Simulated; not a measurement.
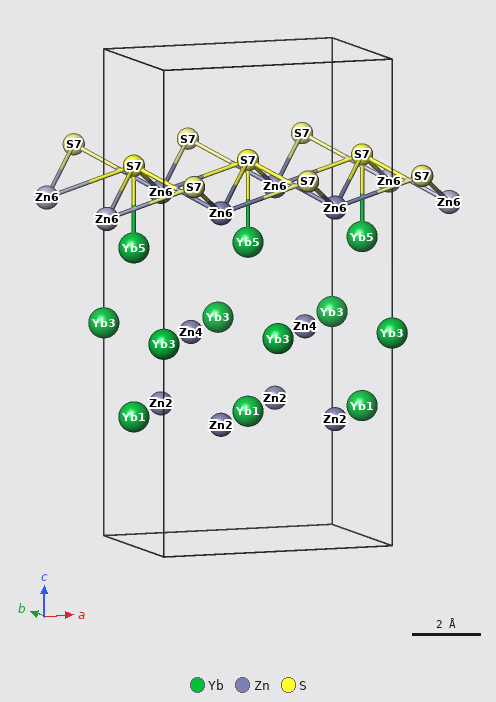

Fig. 1: The input geometry (ball-and-stick view of the 2 × 1 repeat of the cell, with the vacuum cut short, seen slightly off an axis; neighbours outside the cell are drawn fainter; atoms are numbered from 1 in the order of the input). An atom can appear more than once, as a periodic image.

## Run report: Yb₃Zn₃S, single-point calculation

- system: Yb₃Zn₃S (slab, 7 atoms in the cell)
- method: DFT, PBE, plane waves, PAW

The run did not end well. Figures and captions count atoms from 1; the log counts them from 0 in places.

## Input file
```yaml
crystal:
  lattice:
    - [3.5883750961, 0.0, 0.0]
    - [0.0, 5.0747287277, 0.0]
    - [0.0, 0.0, 24.0747287277]
  atoms:
    - { symbol: Yb, position: [0.0, 0.5, 0.353067322] }
    - { symbol: Zn, position: [0.5, 0.0, 0.353067322] }
    - { symbol: Yb, position: [0.0, 0.0, 0.4559769908] }
    - { symbol: Zn, position: [0.5, 0.5, 0.4544808464] }
    - { symbol: Yb, position: [0.0, 0.5, 0.5618223216] }
    - { symbol: Zn, position: [0.5, 0.0, 0.6142361655] }
    - { symbol: S, position: [0.0, 0.5, 0.6632387341] }
basis:
  ecutwfc: 420
kpoints:
  mp_grid: { grid: [8, 6, 1] }
hamiltonian:
  xc: pbe
scf:
  occupations: { method: fermi_dirac, width: 5.0 }
  max_iter: 75
output:
  forces: true
  eigenvalues: true
efield:
  axis: 3
  dipole_correction: true
  ramp_width: 0.04
```

Hardware: 4 threads of AMD EPYC (Zen 5), 16 GiB of memory available, shared host.

Launch command:
```bash
dft run input.yaml --threads 4 --pin off --max-ram 10240MiB --backend cpu --events-out ev --progress --plain --runs-dir out
```

## What the program printed
```
band count auto-derived: 845 (N_el = 114.0; filled up to band 57; 69 by the electrons, moments and atoms)
Engine: dft, x86_64-unknown-linux-gnu
Pseudopotentials: kind: paw
Pseudopotential: Yb, paw, valence charge 24, recommended cutoff 420 eV (normal), Yb.paw
Pseudopotential: Zn, paw, valence charge 12, recommended cutoff 420 eV (normal), Zn.paw
Pseudopotential: S, paw, valence charge 6, recommended cutoff 420 eV (normal), S.paw
Functional definition: PBE
  parameter kappa = 0.804
  parameter beta = 0.06672455060314922
  exchange = pbe_x(kappa = kappa, mu = beta*pi^2/3)
  correlation = pbe_c(beta = beta)
Crystal: 7 atoms, lattice volume = 438.402 Å³
Basis set: ecut = 420 eV, 8531 PW (Γ), exchange–correlation on 48×72×324 points (8 copies of the dense FFT grid, shifted against one another)
Bands: 845, of which v1, the nominal top of the filled ones, is band 57 counted from 1 (56 counted from 0)
Symmetry: 4 space group operations
Space group: Pmm2 (ITA 25), of the structure as read, at distance tolerance 7.6e-5 Å
k-points: 20 of 48
Non-local potential: Yb, projectors of the file, l = 0: 3, l = 1: 2, l = 2: 2, l = 3: 3
Non-local potential: Zn, projectors of the file, l = 0: 2, l = 1: 2, l = 2: 3, l = 3: 1
Non-local potential: S, projectors of the file, l = 0: 2, l = 1: 2, l = 2: 2
PAW form: soft (Blöchl's): semilocal exchange-correlation on the pseudo side does not see the compensation charge
PAW one-centre angular grid: Yb, 590 points (default); XC on 64 Gauss nodes
PAW one-centre angular grid: Zn, 590 points (default); XC on 64 Gauss nodes
PAW one-centre angular grid: S, 110 points (default); XC on 64 Gauss nodes
Initial density: superposition of atomic densities (neutral atoms: chi_scale 0, normalization atom), corrected by the library's trained network
Initial wavefunctions: pseudopotential atomic-orbital guess
Functional: x = pbe(κ = 0.804, μ = 0.2195149727645171), c = pbe(β = 0.06672455060314922)
SCF iter   1: F=—  HF=-52603.487089 eV  |F-HF|=—  |Δ(HF+E_count)|=         —  Δρ=4.74e-1  dr2=1.59e3  ethr=1.77e-3  p=-0.252 e·Å  D=-1.04e-1 V/Å  ΔV_dip=2.50 eV  dr2_dipole=4.39e0  V_vac-E_F(+/−)=4.91/2.41 eV  ⟨swp⟩=5.0  Hψ=75538  notcnv=0
efield: sawtooth ramp at fractional position 0.9882 (placed from the atoms, in the widest stretch of the axis that holds none; the zero of the levels goes with the place), width 0.0400; the density the first Hamiltonian is built on has a dipole p = -0.252 e·Å; the dipole correction subtracts the counter field D = -1.04e-1 V/Å, which shifts the + side's vacuum level by +2.50 eV against the − side's; the planar-averaged density in the ramp window peaks in size at 1.4e-5 e/Å³
preconditioner: auto → LDOS  [metal: Δε(μ)=0.059 eV  Ē_g=56.618 eV  σ=5.000 eV  W_gap=0.00  n_scr=72 (ndim 8)  ℏωp=18.4 eV  f_vac=0.562  D(μ)=8.11/eV (n_scr^D=46)  β→1.0]
```

## Outcome

| quantity | value |
| --- | --- |
| outcome | stopped at the time limit |
| wall time | 45 s (CPU time 2.8 min) |
| peak memory | 6.4 GiB |

## Diagnosis

A setting was made wrong on purpose: a smearing of electronvolts (`scf.occupations`). So wide a smearing fills empty bands and washes out gaps and moments. The run was cut off by its time limit, so the output is incomplete.
